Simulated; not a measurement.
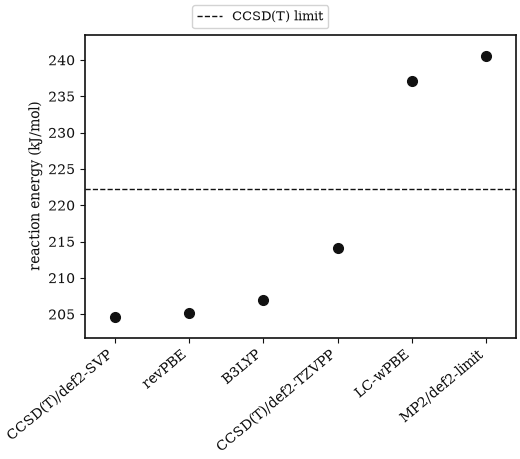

Electronic reaction energy of CH₄BFOSi (FC1([SiH3])BO1) → CH₂BFO (FC1BO1) + SiH₂ ([SiH2]) [singlet] (SMILES in brackets) at several levels (functionals in def2-TZVPP unless a basis is named), isolated molecules at PBE0-D4 triple-zeta geometries, minima by their frequencies, no zero-point or thermal terms. The line is frozen-core CCSD(T) at the basis limit (MP2 extrapolated from triple and quadruple zeta, plus CCSD(T) less MP2 in a smaller set). The distance of CCSD(T)/def2-SVP and CCSD(T)/def2-TZVPP to the limit includes basis error. The limit lies 8.1 kJ/mol from CCSD(T)/def2-TZVPP, so the line itself is uncertain by a part of that.

Q: What range do the values span, the line included?

A: From 204.6 kJ/mol (CCSD(T)/def2-SVP) to 240.6 kJ/mol (MP2/def2-limit).

Q: Which level comes closest to the line (CCSD(T) limit), and which misses most?

A: Closest CCSD(T)/def2-TZVPP (214.2 kJ/mol), against 222.2 kJ/mol; farthest MP2/def2-limit (240.6 kJ/mol).
